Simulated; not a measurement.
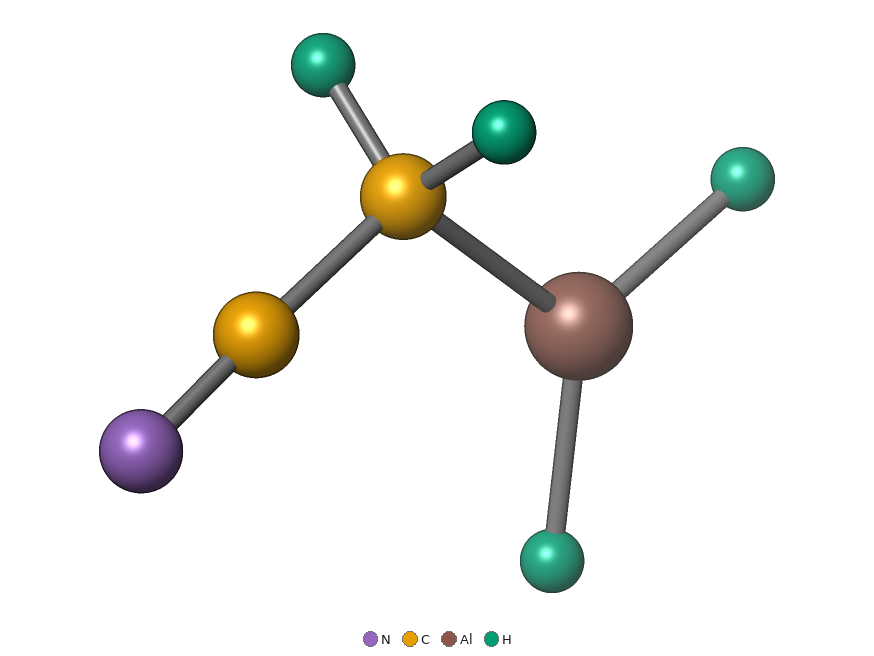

Computed geometry: PBE0-D4/def2-TZVP optimisation. No frequency run is at hand to confirm it as a minimum. Level of theory: RKS PBE0-D4/def2-TZVP.

**What is the dipole moment?**

4.23 D.

**Give the dispersion correction at this level.**

−10.9 kJ/mol.

Timing: the PBE0-D4/def2-TZVP run behind this (8 atoms in its input) took 68 s of wall time on 2 threads of Arm Neoverse V1. The host was shared, so the time is rough. The program was a development build.
